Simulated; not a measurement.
# Relaxation around C on the P site in InP

C on the P site in InP, a crystal with space group F4̄3m: neutral, in a supercell of 64 atoms whose total spin moment was set to 1 μB. The atoms were relaxed with LDA.

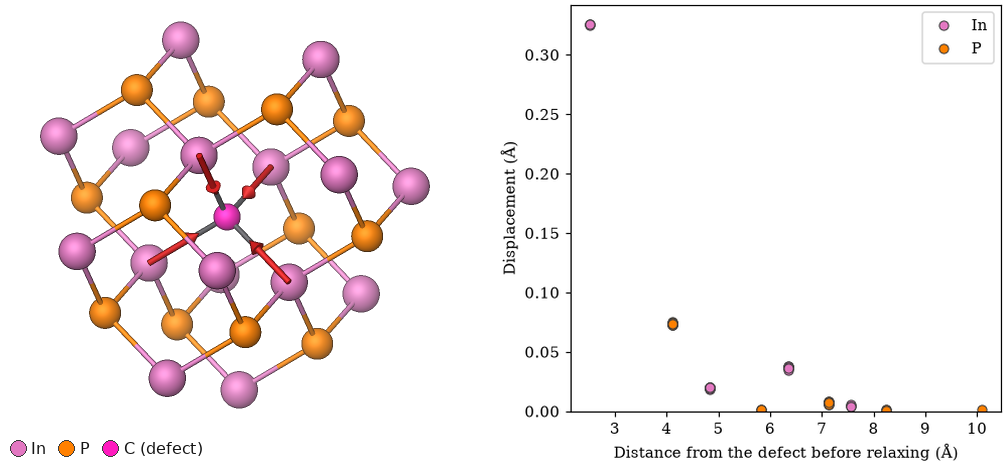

Left: the surroundings of the defect before relaxing, with arrows 5 times as long as the displacements. Right: how far each other atom moves.

The nearest neighbours of the C atom are four In. Their distance from it shrinks from 2.52 to 2.20 Å on average. The largest displacement of another atom is 0.33 Å; beyond 5.8 Å, half the shortest distance between a defect and its periodic image, no atom moves by more than 0.04 Å.

The run (relaxation of atoms, LDA, spin-polarised, In32P31C, 64 atoms, k-mesh 1×1×1, cutoff 420 eV) took 2.7 min on 4 threads of Arm Neoverse V1, shared host.
